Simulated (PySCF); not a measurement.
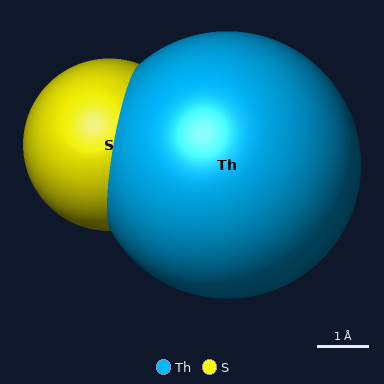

A diatomic species, drawn at its CCSD(T)/ANO-RCC-VDZP bond length. Charge 0, singlet. Program: PySCF 2.14.0; spin-free X2C-1e, Gaussian nucleus.

Give the equilibrium distance, the harmonic wavenumber and the dissociation energy to ground-configuration atoms with B2PLYP/ANO-RCC-VDZP; CAM-B3LYP/ANO-RCC-VDZP; CCSD(T)/ANO-RCC-VDZP; HF/ANO-RCC-VDZP; MP2/ANO-RCC-VDZP; PBE0/ANO-RCC-VDZP; SCS-MP2/ANO-RCC-VDZP; r2SCAN/ANO-RCC-VDZP.

The species is ThS.

| level | r_e (Å) | ω_e (cm⁻¹) | D_e (eV) |
| --- | --- | --- | --- |
| B2PLYP/ANO-RCC-VDZP | 2.382 | 474 | 6.27 |
| CAM-B3LYP/ANO-RCC-VDZP | 2.368 | 494 | 6.16 |
| CCSD(T)/ANO-RCC-VDZP | 2.388 | 470 | 6.07 |
| HF/ANO-RCC-VDZP | 2.384 | 499 | 4.09 |
| MP2/ANO-RCC-VDZP | 2.365 | 489 | 6.48 |
| PBE0/ANO-RCC-VDZP | 2.361 | 492 | 6.33 |
| SCS-MP2/ANO-RCC-VDZP | 2.372 | 486 | 6.26 |
| r2SCAN/ANO-RCC-VDZP | 2.374 | 481 | 6.14 |
